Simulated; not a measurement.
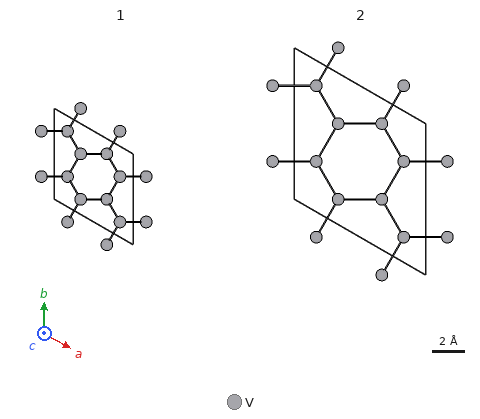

Two geometries of a free-standing layer of V (a generated structure, set up in P-3m1) (coarse preliminary run), drawn at one scale. One is the start of a relaxation, the other its converged end. The picture is a ball-and-stick view of the 2 × 2 repeat of the cell, outlined in the plane, without the vacuum, seen along the c axis.

These are results of DFT PBE, scalar-relativistic, plane waves, PAW, not measurements. Set-up: plane-wave cutoff 420 eV; k-point mesh 6 × 6 × 1; occupations gaussian; smearing width 0.1 eV; collinear spin; cell and atoms relaxed; force threshold 0.04 eV/Å; at most 70 steps.

Which of the two is the end point?

Structure 1 is the relaxed one. The largest moves relative to the cell and the layer's centre, 0.021 Å, are those of V atoms. In the plane the drawn cell goes a 9.667 → 5.798 Å (−40.0 %), b 9.667 → 5.798 Å (−40.0 %). Near-neighbour distances that change, for instance: V–V 4.834 → 2.899 Å, V–V 3.235 → 2.311 Å. Bond angles that change, for instance: V–V–V 96.7° → 77.7°. The energy falls by 2682 meV per atom in 13 accepted moves (15 points after the start). Largest force component: 1.3 eV/Å at the start, 0.033 eV/Å at the end. The line search rejected the trial step at point 12 of the run. At 1 point the geometry stayed and the basis and grid were re-selected for the new cell (energy shift of 2.5 meV per atom at most each time). The program noted that the starting moments weren't kept, and that it reset the height of the cell. The run may lie on a higher electronic state than the lowest, so the end point isn't shown to be the ground-state structure.

Time and hardware: the PBE cell relaxation behind this (2 atoms in its input) needed 6.5 min on one thread of Arm Neoverse V2, with a peak memory of 0.89 GiB. Launch command: `dft run input.yaml --threads 1 --pin off --max-ram 2560MiB --backend cpu --events-out ev --progress --plain --runs-dir out`. The host was shared with other jobs. The program was a development build.
